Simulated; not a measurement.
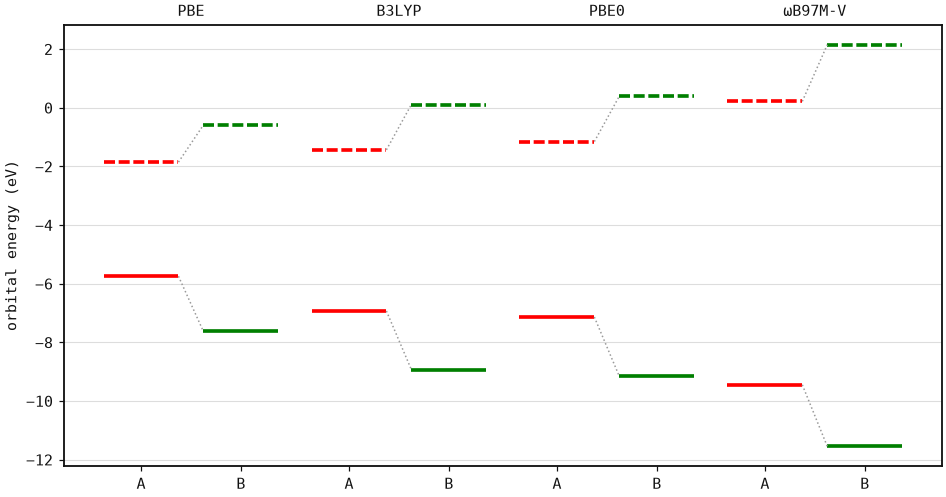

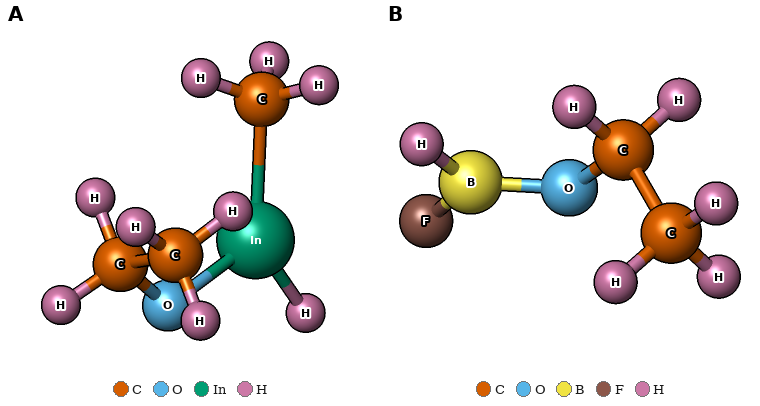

One change: A, C₃H₉InO (SMILES CC[O][InH][CH3]), becomes B, C₂H₆BFO (SMILES CCOBF). CH₄In (bound through In) on O is replaced by BHF (bound through B). HOMO (solid) and LUMO (dashed) computed in def2-TZVPP at PBE0-D4/def2-TZVP geometries, both minima by their frequencies, gas phase. Empty levels above zero depend strongly on the basis.

What does the change do to HOMO and LUMO?

PBE: the HOMO falls by 1.88 eV, the LUMO rises by 1.27 eV, and the separation goes from 3.89 to 7.04 eV. B3LYP: the HOMO falls by 2.00 eV, the LUMO rises by 1.54 eV, and the separation goes from 5.50 to 9.04 eV. PBE0: the HOMO falls by 2.02 eV, the LUMO rises by 1.55 eV, and the separation goes from 5.99 to 9.55 eV. ωB97M-V: the HOMO falls by 2.10 eV, the LUMO rises by 1.93 eV, and the separation goes from 9.67 to 13.70 eV.

Do the functionals agree on the effect?

They agree on the direction for both levels; the HOMO shift lies between −2.10 and −1.88 eV and the LUMO shift between 1.27 and 1.93 eV, while the separations themselves differ by up to 6.7 eV between functionals.

Known limits of this run: core potentials past krypton; spin-orbit coupling is left out, and with In it can shift these values; one conformer of each flexible molecule.
